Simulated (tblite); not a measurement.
C9H12Si: geometry relaxation (part 1 of 3)

System: C9H12Si, SMILES C=C=C(C#C[SiH2]C)CC=C.
Method: GFN2-xTB geometry optimisation, gas phase (tblite 0.8.0).

It belongs to a series of runs on one base structure; here: H on C replaced by allyl.

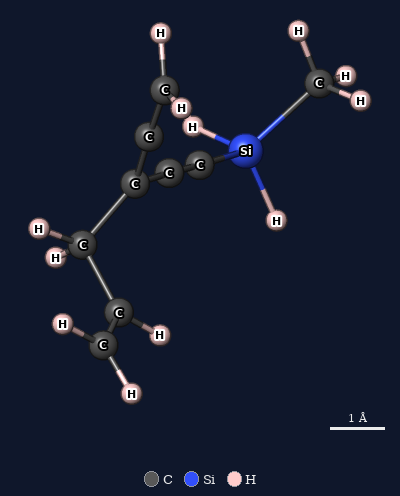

*The starting structure (ball-and-stick view, seen at a tilt).*

Bond lengths as drawn: C–C 1.20 to 1.51 Å, C–H 1.08 to 1.11 Å, C–Si 1.86 to 1.87 Å and H–Si 1.49 Å.

Input file:
```
{"job": {"kind": "relax", "xc": "GFN2-xTB", "basis": "xTB"}, "charge": 0, "multiplicity": 1}
C     -0.898000     2.942900     0.909200
C     -0.924100     1.790200     0.316300
C     -0.927600     0.615900    -0.254700
C      0.332400     0.009100    -0.466000
C      1.398900    -0.525000    -0.618300
Si     3.063800    -1.326500    -0.875800
C      4.404100    -0.462100     0.072100
C     -2.187900    -0.052400    -0.736600
C     -2.791600    -0.955000     0.310600
C     -4.023800    -0.791200     0.836200
H     -1.535900     3.133100     1.772300
H     -0.258700     3.731800     0.555800
H      2.999300    -2.746100    -0.437500
H      3.418300    -1.320600    -2.320500
H      4.495600     0.588500    -0.232700
H      4.193000    -0.476200     1.162500
H      5.372900    -0.946300    -0.078700
H     -1.974500    -0.670200    -1.627700
H     -2.920000     0.703200    -1.060400
H     -2.178800    -1.783300     0.655000
H     -4.671600     0.031200     0.530200
H     -4.396000    -1.471700     1.587900
```

The first line tells a small driver script what to run in tblite; the rest is the geometry in Å.

Machine: 1 CPU thread, shared host.

Command:
```bash
OMP_NUM_THREADS=1 python <driver script> task.json out
```

What the program printed:
```
step      E/eV     max force
  0    -732.71535    1.551
  1    -732.78291    2.707
  2    -732.84947    1.328
  3    -732.89130    1.210
  4    -732.95426    1.070
  5    -733.02788    1.531
  6    -733.06998    0.881
  7    -733.10142    0.707
  8    -733.15719    0.603
  9    -733.18440    0.473
 10    -733.21520    0.372
 11    -733.23200    0.353
 12    -733.24285    0.272
 13    -733.25271    0.264
 14    -733.26219    0.227
 15    -733.26863    0.194
 16    -733.27283    0.134
 17    -733.27653    0.158
 18    -733.27965    0.126
 19    -733.28157    0.076
 20    -733.28299    0.079
 21    -733.28450    0.087
 22    -733.28579    0.076
 23    -733.28661    0.055
 24    -733.28711    0.053
 25    -733.28757    0.055
 26    -733.28805    0.058
 27    -733.28846    0.050
 28    -733.28879    0.047
 29    -733.28911    0.047
 30    -733.28948    0.056
 31    -733.28992    0.068
 32    -733.29037    0.061
 33    -733.29081    0.051
 34    -733.29124    0.061
 35    -733.29171    0.066
 36    -733.29221    0.051
 37    -733.29273    0.055
 38    -733.29322    0.054
 39    -733.29364    0.053
 40    -733.29398    0.045
 41    -733.29426    0.038
 42    -733.29453    0.039
 43    -733.29482    0.041
 44    -733.29512    0.042
 45    -733.29542    0.039
 46    -733.29571    0.043
 47    -733.29598    0.048
 48    -733.29626    0.052
 49    -733.29653    0.051
 50    -733.29679    0.041
 51    -733.29701    0.028
 52    -733.29719    0.032
 53    -733.29735    0.026
 54    -733.29749    0.026
 55    -733.29764    0.035
 56    -733.29779    0.040
 57    -733.29795    0.033
 58    -733.29807    0.025
 59    -733.29819    0.024
 60    -733.29831    0.031
 61    -733.29844    0.036
 62    -733.29856    0.026
 63    -733.29865    0.025
 64    -733.29874    0.026
 65    -733.29887    0.039
 66    -733.29907    0.049
 67    -733.29932    0.042
 68    -733.29954    0.031
 69    -733.29972    0.031
 70    -733.29989    0.036
 71    -733.30005    0.038
 72    -733.30017    0.027
 73    -733.30027    0.026
 74    -733.30035    0.024
 75    -733.30046    0.029
 76    -733.30059    0.027
 77    -733.30071    0.025
 78    -733.30081    0.024
 79    -733.30092    0.027
 80    -733.30104    0.032
 81    -733.30116    0.024
 82    -733.30128    0.021
 83    -733.30139    0.025
 84    -733.30154    0.035
 85    -733.30173    0.040
 86    -733.30193    0.035
 87    -733.30209    0.033
 88    -733.30225    0.029
 89    -733.30245    0.041
 90    -733.30270    0.042
 91    -733.30300    0.069
 92    -733.30333    0.079
 93    -733.30372    0.068
 94    -733.30418    0.067
 95    -733.30466    0.054
 96    -733.30506    0.042
 97    -733.30534    0.041
 98    -733.30552    0.045
 99    -733.30573    0.047
100    -733.30594    0.029
101    -733.30614    0.023
102    -733.30621    0.021
103    -733.30633    0.033
104    -733.30643    0.044
105    -733.30652    0.019
106    -733.30660    0.020
107    -733.30669    0.025
108    -733.30681    0.026
109    -733.30696    0.025
110    -733.30711    0.027
111    -733.30729    0.027
112    -733.30751    0.044
113    -733.30782    0.066
114    -733.30816    0.037
115    -733.30834    0.038
116    -733.30848    0.023
117    -733.30854    0.022
118    -733.30871    0.024
119    -733.30891    0.030
120    -733.30916    0.037
121    -733.30936    0.030
122    -733.30953    0.025
123    -733.30971    0.033
124    -733.30993    0.042
125    -733.31014    0.036
126    -733.31026    0.021
127    -733.31035    0.021
128    -733.31040    0.015
129    -733.31044    0.011
130    -733.31047    0.013
131    -733.31050    0.011
132    -733.31052    0.009
```

Trajectory as extended XYZ (Å, eV, eV/Å), 22 of the 133 frames kept, from step=0 to step=132:
```
22
Properties=species:S:1:pos:R:3:forces:R:3 step=0 energy=-732.71535
C    -0.8980    2.9429    0.9092   -0.2790  -0.1700   0.1710
C    -0.9241    1.7902    0.3163   -0.1290   0.6040   0.3230
C    -0.9276    0.6159   -0.2547    0.1920  -0.3420  -0.2850
C     0.3324    0.0091   -0.4660   -0.9240  -0.2140   0.8030
C     1.3989   -0.5250   -0.6183    1.2980  -0.5760  -0.2190
Si    3.0638   -1.3265   -0.8758   -0.8530  -0.6270  -0.7280
C     4.4041   -0.4621    0.0721    0.5300   0.6390   1.0050
C    -2.1879   -0.0524   -0.7366   -0.4730  -0.2340  -0.9470
C    -2.7916   -0.9550    0.3106   -1.2610   0.4230   0.6480
C    -4.0238   -0.7912    0.8362    1.3840   0.0790  -0.6950
H    -1.5359    3.1331    1.7723    0.7780  -0.1460   0.1820
H    -0.2587    3.7318    0.5558   -0.5110   0.4020  -0.3420
H     2.9993   -2.7461   -0.4375   -0.0880   0.2500  -0.0300
H     3.4183   -1.3206   -2.3205   -0.1480   0.0620   0.2190
H     4.4956    0.5885   -0.2327    0.0460  -0.3210   0.1560
H     4.1930   -0.4762    1.1625    0.1900   0.0700  -0.6580
H     5.3729   -0.9463   -0.0787   -0.1990   0.1510   0.0370
H    -1.9745   -0.6702   -1.6277    0.1090   0.0950   0.2300
H    -2.9200    0.7032   -1.0604    0.1020  -0.0900   0.2730
H    -2.1788   -1.7833    0.6550    0.0030   0.1870  -0.1310
H    -4.6716    0.0312    0.5302    0.2580  -0.3700   0.1390
H    -4.3960   -1.4717    1.5879   -0.0260   0.1270  -0.1520
22
Properties=species:S:1:pos:R:3:forces:R:3 step=6 energy=-733.06998
C    -0.9083    2.9365    0.9013   -0.0030   0.4400   0.2610
C    -0.9507    1.7855    0.3208    0.1620  -0.7820  -0.3710
C    -0.9248    0.6001   -0.2683    0.0340   0.3250   0.5380
C     0.3069   -0.1168   -0.3306    0.0530   0.2080  -0.2430
C     1.4117   -0.5356   -0.6218   -0.3080  -0.0860   0.2250
Si    3.0497   -1.3576   -0.9044   -0.1650   0.1880   0.1520
C     4.3926   -0.4563    0.0796    0.2550   0.1840   0.2270
C    -2.1973   -0.0537   -0.7847    0.1450   0.0770  -0.0130
C    -2.7795   -0.9156    0.2955   -0.0480  -0.1700  -0.0590
C    -3.9782   -0.7761    0.8227   -0.1440   0.0500  -0.0200
H    -1.3825    3.1067    1.8673    0.4040  -0.1690  -0.0800
H    -0.4060    3.8048    0.4788   -0.4480  -0.1570  -0.1530
H     2.9734   -2.7402   -0.4348   -0.0460  -0.1550   0.0180
H     3.3931   -1.3086   -2.3259   -0.0460   0.0110  -0.1250
H     4.5088    0.5853   -0.2118   -0.1150  -0.0210  -0.0740
H     4.2086   -0.4594    1.1532   -0.1110  -0.0550  -0.0840
H     5.3623   -0.9261   -0.0685   -0.0140  -0.0660  -0.0470
H    -1.9543   -0.6916   -1.6450   -0.1090   0.2150   0.0390
H    -2.9331    0.7147   -1.0412    0.1680  -0.0670  -0.1880
H    -2.1721   -1.7368    0.6270    0.3460  -0.1760   0.0370
H    -4.6468    0.0057    0.5325   -0.1530   0.3340  -0.1730
H    -4.3840   -1.4457    1.5575    0.1450  -0.1280   0.1330
22
Properties=species:S:1:pos:R:3:forces:R:3 step=13 energy=-733.25271
C    -0.9111    2.9324    0.9015   -0.0150   0.0140   0.0530
C    -0.9230    1.7704    0.3400   -0.1070  -0.1680  -0.0510
C    -0.9355    0.5792   -0.2051    0.1480   0.1180  -0.1310
C     0.2953   -0.1129   -0.3266    0.1030   0.0090  -0.1450
C     1.3813   -0.6009   -0.5516   -0.0690   0.0430   0.0520
Si    3.0349   -1.3548   -0.8828   -0.0630   0.0500   0.1000
C     4.3912   -0.4467    0.0859    0.0380   0.0370   0.0750
C    -2.1913   -0.0536   -0.7756    0.1670   0.1460  -0.1430
C    -2.7800   -0.9366    0.2711    0.0580   0.0380  -0.0630
C    -3.9732   -0.7669    0.8012    0.0140  -0.0370   0.0470
H    -1.1476    3.0417    1.9482    0.0660   0.0800   0.0510
H    -0.6621    3.8296    0.3580   -0.0680   0.0380  -0.0010
H     2.9455   -2.7454   -0.4411    0.0400  -0.1730   0.0400
H     3.3366   -1.2914   -2.3144   -0.0300   0.0290  -0.1000
H     4.4896    0.5939   -0.2180   -0.0450  -0.0720  -0.0020
H     4.1896   -0.4575    1.1556    0.0020   0.0050  -0.0620
H     5.3565   -0.9259   -0.0697   -0.0520   0.0290   0.0070
H    -1.9340   -0.6419   -1.6604    0.1000  -0.0400   0.0230
H    -2.8901    0.7257   -1.0810   -0.0700   0.0390   0.0950
H    -2.1186   -1.7219    0.6056   -0.0310  -0.1450   0.0490
H    -4.6262    0.0318    0.4973   -0.0520   0.0270  -0.0470
H    -4.3379   -1.4288    1.5609   -0.1340  -0.0680   0.1530
22
Properties=species:S:1:pos:R:3:forces:R:3 step=19 energy=-733.28157
C    -0.9173    2.9332    0.9130   -0.0170  -0.0380  -0.0130
C    -0.9338    1.7686    0.3546    0.0160   0.0350   0.0020
C    -0.9194    0.6034   -0.2394   -0.0110  -0.0420   0.0340
C     0.3092   -0.0839   -0.3776    0.0500   0.0430  -0.0240
C     1.3856   -0.6168   -0.5249   -0.0030   0.0310  -0.0490
Si    3.0315   -1.3747   -0.8685    0.0230  -0.0290   0.0090
C     4.3853   -0.4478    0.0923   -0.0410  -0.0420  -0.0200
C    -2.1768   -0.0476   -0.7822    0.0020  -0.0140   0.0280
C    -2.7708   -0.9400    0.2676    0.0230   0.0060  -0.0070
C    -3.9659   -0.7716    0.8030    0.0170   0.0150  -0.0230
H    -1.0743    3.0531    1.9724   -0.0020   0.0470   0.0410
H    -0.7462    3.8300    0.3394   -0.0130   0.0640   0.0170
H     2.9578   -2.7789   -0.4375    0.0470   0.0040  -0.0150
H     3.3044   -1.2788   -2.3129   -0.0270  -0.0190   0.0470
H     4.4695    0.5897   -0.2246   -0.0310  -0.0640   0.0170
H     4.1837   -0.4537    1.1609    0.0240   0.0130  -0.0380
H     5.3512   -0.9223   -0.0682   -0.0230   0.0400   0.0340
H    -1.9014   -0.6342   -1.6641   -0.0660  -0.0010   0.0270
H    -2.8869    0.7324   -1.0668   -0.0190  -0.0730  -0.0060
H    -2.1267   -1.7444    0.6019   -0.0050   0.0150  -0.0160
H    -4.6215    0.0244    0.4858    0.0190  -0.0040   0.0150
H    -4.3479   -1.4207    1.5749    0.0360   0.0140  -0.0590
22
Properties=species:S:1:pos:R:3:forces:R:3 step=25 energy=-733.28757
C    -0.9233    2.9389    0.9186    0.0040  -0.0010  -0.0080
C    -0.9335    1.7747    0.3575    0.0030   0.0500   0.0220
C    -0.9139    0.6102   -0.2407   -0.0310   0.0280  -0.0290
C     0.3208   -0.0635   -0.3955   -0.0280   0.0100   0.0220
C     1.3906   -0.6101   -0.5384   -0.0010  -0.0010  -0.0210
Si    3.0298   -1.3885   -0.8636    0.0340  -0.0210  -0.0160
C     4.3785   -0.4566    0.0937   -0.0040   0.0010   0.0030
C    -2.1708   -0.0489   -0.7787   -0.0250  -0.0160   0.0130
C    -2.7633   -0.9412    0.2685    0.0010  -0.0040   0.0150
C    -3.9600   -0.7688    0.7982    0.0020  -0.0140   0.0060
H    -1.0614    3.0680    1.9813   -0.0120  -0.0220  -0.0100
H    -0.7690    3.8417    0.3463   -0.0180   0.0030   0.0050
H     2.9776   -2.7946   -0.4385    0.0030   0.0070  -0.0020
H     3.2913   -1.2842   -2.3071    0.0060  -0.0320  -0.0020
H     4.4510    0.5784   -0.2280   -0.0190   0.0110  -0.0140
H     4.1835   -0.4522    1.1619   -0.0200  -0.0140   0.0210
H     5.3509   -0.9163   -0.0609    0.0020  -0.0080  -0.0030
H    -1.9095   -0.6393   -1.6611    0.0290   0.0020   0.0050
H    -2.8952    0.7168   -1.0629    0.0220   0.0170  -0.0020
H    -2.1254   -1.7515    0.5991    0.0030   0.0170   0.0030
H    -4.6164    0.0284    0.4849    0.0500  -0.0070   0.0080
H    -4.3425   -1.4221    1.5646   -0.0020  -0.0060  -0.0180
22
Properties=species:S:1:pos:R:3:forces:R:3 step=31 energy=-733.28992
C    -0.9275    2.9465    0.9205   -0.0200   0.0300   0.0080
C    -0.9355    1.7851    0.3551   -0.0030  -0.0030  -0.0160
C    -0.9143    0.6220   -0.2458    0.0480  -0.0040   0.0480
C     0.3219   -0.0524   -0.3976    0.0190  -0.0090  -0.0240
C     1.3873   -0.6049   -0.5557    0.0170  -0.0170   0.0050
Si    3.0288   -1.3952   -0.8651   -0.0500  -0.0060  -0.0180
C     4.3717   -0.4603    0.0961   -0.0160   0.0020  -0.0090
C    -2.1685   -0.0480   -0.7743    0.0350   0.0190  -0.0160
C    -2.7553   -0.9428    0.2730    0.0150   0.0050  -0.0020
C    -3.9531   -0.7735    0.7992    0.0100   0.0060   0.0030
H    -1.0641    3.0662    1.9846   -0.0050  -0.0080  -0.0060
H    -0.7856    3.8542    0.3529   -0.0050   0.0020   0.0080
H     2.9865   -2.8008   -0.4380   -0.0260   0.0070   0.0120
H     3.2918   -1.3061   -2.3093    0.0130  -0.0150  -0.0010
H     4.4338    0.5736   -0.2310    0.0050   0.0220   0.0160
H     4.1742   -0.4576    1.1642   -0.0170   0.0020   0.0010
H     5.3475   -0.9134   -0.0568   -0.0040  -0.0030  -0.0060
H    -1.9006   -0.6391   -1.6535    0.0110  -0.0160  -0.0200
H    -2.8920    0.7159   -1.0638   -0.0210   0.0030   0.0060
H    -2.1167   -1.7520    0.6010    0.0230  -0.0160  -0.0020
H    -4.5962    0.0331    0.4875   -0.0260   0.0070   0.0020
H    -4.3444   -1.4310    1.5560   -0.0020  -0.0080   0.0120
22
Properties=species:S:1:pos:R:3:forces:R:3 step=38 energy=-733.29322
C    -0.9471    2.9638    0.9230    0.0180  -0.0200   0.0040
C    -0.9305    1.8072    0.3475    0.0050  -0.0450  -0.0150
C    -0.9004    0.6375   -0.2399    0.0220  -0.0030  -0.0440
C     0.3337   -0.0364   -0.4085    0.0190   0.0020   0.0200
C     1.3860   -0.6106   -0.5764   -0.0060   0.0100  -0.0080
Si    3.0225   -1.4115   -0.8775   -0.0350   0.0170   0.0140
C     4.3486   -0.4613    0.0930    0.0040  -0.0040   0.0020
C    -2.1498   -0.0437   -0.7693    0.0050   0.0110   0.0080
C    -2.7334   -0.9425    0.2769   -0.0070  -0.0100  -0.0090
C    -3.9332   -0.7768    0.8009   -0.0030  -0.0030  -0.0080
H    -1.0743    3.0605    1.9898   -0.0260   0.0280   0.0220
H    -0.8220    3.8809    0.3685   -0.0090   0.0120  -0.0010
H     2.9712   -2.8084   -0.4248   -0.0200  -0.0050   0.0090
H     3.3032   -1.3532   -2.3192    0.0050   0.0000  -0.0040
H     4.4086    0.5771   -0.2216   -0.0140  -0.0110  -0.0110
H     4.1429   -0.4675    1.1601   -0.0090  -0.0090  -0.0090
H     5.3274   -0.9090   -0.0568    0.0100   0.0110   0.0080
H    -1.8748   -0.6365   -1.6474   -0.0090   0.0270   0.0200
H    -2.8836    0.7111   -1.0581    0.0140   0.0070  -0.0130
H    -2.0928   -1.7535    0.5976   -0.0010  -0.0140   0.0070
H    -4.5754    0.0338    0.4964   -0.0080   0.0070  -0.0190
H    -4.3374   -1.4416    1.5449    0.0460  -0.0080   0.0280
22
Properties=species:S:1:pos:R:3:forces:R:3 step=44 energy=-733.29512
C    -0.9543    2.9696    0.9274   -0.0240  -0.0010  -0.0020
C    -0.9245    1.8156    0.3465   -0.0050   0.0030   0.0190
C    -0.8883    0.6480   -0.2444   -0.0340  -0.0060   0.0190
C     0.3443   -0.0259   -0.4104   -0.0170   0.0060  -0.0130
C     1.3875   -0.6112   -0.5917   -0.0100   0.0160  -0.0030
Si    3.0166   -1.4225   -0.8837    0.0380   0.0030   0.0170
C     4.3349   -0.4647    0.0901    0.0110  -0.0010   0.0100
C    -2.1381   -0.0387   -0.7674   -0.0050  -0.0040  -0.0110
C    -2.7203   -0.9425    0.2765    0.0120   0.0160  -0.0100
C    -3.9210   -0.7799    0.7999    0.0240   0.0010   0.0100
H    -1.0931    3.0650    1.9939   -0.0030  -0.0030  -0.0030
H    -0.8449    3.8929    0.3784    0.0090  -0.0120  -0.0070
H     2.9494   -2.8118   -0.4130   -0.0090  -0.0250   0.0050
H     3.3114   -1.3803   -2.3223   -0.0010  -0.0020  -0.0150
H     4.3874    0.5754   -0.2212   -0.0170  -0.0220  -0.0080
H     4.1203   -0.4767    1.1554    0.0070   0.0020  -0.0070
H     5.3195   -0.9020   -0.0538   -0.0050   0.0050   0.0060
H    -1.8630   -0.6301   -1.6452    0.0010   0.0100  -0.0120
H    -2.8745    0.7136   -1.0574    0.0160   0.0010   0.0050
H    -2.0820   -1.7569    0.5967    0.0010   0.0300  -0.0110
H    -4.5659    0.0301    0.4958    0.0090  -0.0340   0.0120
H    -4.3122   -1.4476    1.5490   -0.0010   0.0160  -0.0030
22
Properties=species:S:1:pos:R:3:forces:R:3 step=50 energy=-733.29679
C    -0.9713    2.9733    0.9325    0.0050   0.0020   0.0060
C    -0.9262    1.8185    0.3541   -0.0070   0.0140   0.0130
C    -0.8838    0.6540   -0.2420    0.0070   0.0150  -0.0180
C     0.3488   -0.0170   -0.4166    0.0090  -0.0050   0.0090
C     1.3896   -0.6035   -0.6078    0.0150  -0.0100   0.0010
Si    3.0132   -1.4349   -0.8853    0.0050  -0.0200  -0.0090
C     4.3260   -0.4716    0.0903   -0.0170  -0.0050  -0.0070
C    -2.1294   -0.0321   -0.7722   -0.0110   0.0010  -0.0050
C    -2.7050   -0.9383    0.2716   -0.0030  -0.0080   0.0080
C    -3.9019   -0.7823    0.8043   -0.0160  -0.0050  -0.0060
H    -1.1141    3.0700    1.9983   -0.0060  -0.0010  -0.0070
H    -0.8598    3.8958    0.3818   -0.0060  -0.0200   0.0010
H     2.9248   -2.8212   -0.4021    0.0020   0.0170  -0.0120
H     3.3174   -1.4047   -2.3247   -0.0080  -0.0080   0.0290
H     4.3606    0.5668   -0.2274    0.0130   0.0040   0.0090
H     4.1055   -0.4826    1.1540    0.0120   0.0100   0.0070
H     5.3178   -0.8939   -0.0469   -0.0150  -0.0060  -0.0070
H    -1.8521   -0.6184   -1.6522    0.0020   0.0010  -0.0170
H    -2.8640    0.7220   -1.0584   -0.0250   0.0040  -0.0050
H    -2.0629   -1.7483    0.5917    0.0400   0.0080  -0.0050
H    -4.5580    0.0162    0.4985   -0.0040   0.0210   0.0060
H    -4.2854   -1.4486    1.5579    0.0090  -0.0080   0.0080
22
Properties=species:S:1:pos:R:3:forces:R:3 step=57 energy=-733.29795
C    -0.9829    2.9745    0.9392   -0.0090  -0.0040  -0.0080
C    -0.9290    1.8203    0.3612    0.0000   0.0000   0.0020
C    -0.8799    0.6629   -0.2475    0.0040  -0.0050  -0.0060
C     0.3529   -0.0096   -0.4196   -0.0070   0.0000  -0.0130
C     1.3900   -0.6012   -0.6160   -0.0050  -0.0080   0.0100
Si    3.0087   -1.4458   -0.8831   -0.0310  -0.0060  -0.0090
C     4.3152   -0.4756    0.0914    0.0020  -0.0010  -0.0020
C    -2.1252   -0.0241   -0.7793   -0.0040   0.0040  -0.0050
C    -2.6903   -0.9337    0.2672    0.0040  -0.0040  -0.0020
C    -3.8864   -0.7871    0.8052    0.0140   0.0110   0.0140
H    -1.1309    3.0742    2.0034   -0.0040  -0.0010   0.0080
H    -0.8788    3.8931    0.3826    0.0060   0.0240   0.0030
H     2.9078   -2.8296   -0.3974    0.0080   0.0090   0.0040
H     3.3188   -1.4293   -2.3205   -0.0030   0.0000   0.0120
H     4.3464    0.5621   -0.2279    0.0090   0.0170  -0.0040
H     4.0987   -0.4832    1.1556   -0.0020  -0.0030   0.0170
H     5.3075   -0.8941   -0.0474    0.0170  -0.0160  -0.0050
H    -1.8462   -0.6054   -1.6622   -0.0080  -0.0050  -0.0060
H    -2.8658    0.7259   -1.0612   -0.0070   0.0140  -0.0030
H    -2.0326   -1.7326    0.5844   -0.0010  -0.0110   0.0060
H    -4.5484    0.0096    0.5056    0.0020  -0.0050  -0.0070
H    -4.2599   -1.4519    1.5654    0.0150  -0.0110  -0.0060
```

The GFN2-xTB geometry optimisation behind this (22 atoms in its input) took 1.1 s (wall time) on one thread of Arm Neoverse V2, with a peak memory of 0.18 GiB. The machine was shared with other jobs.
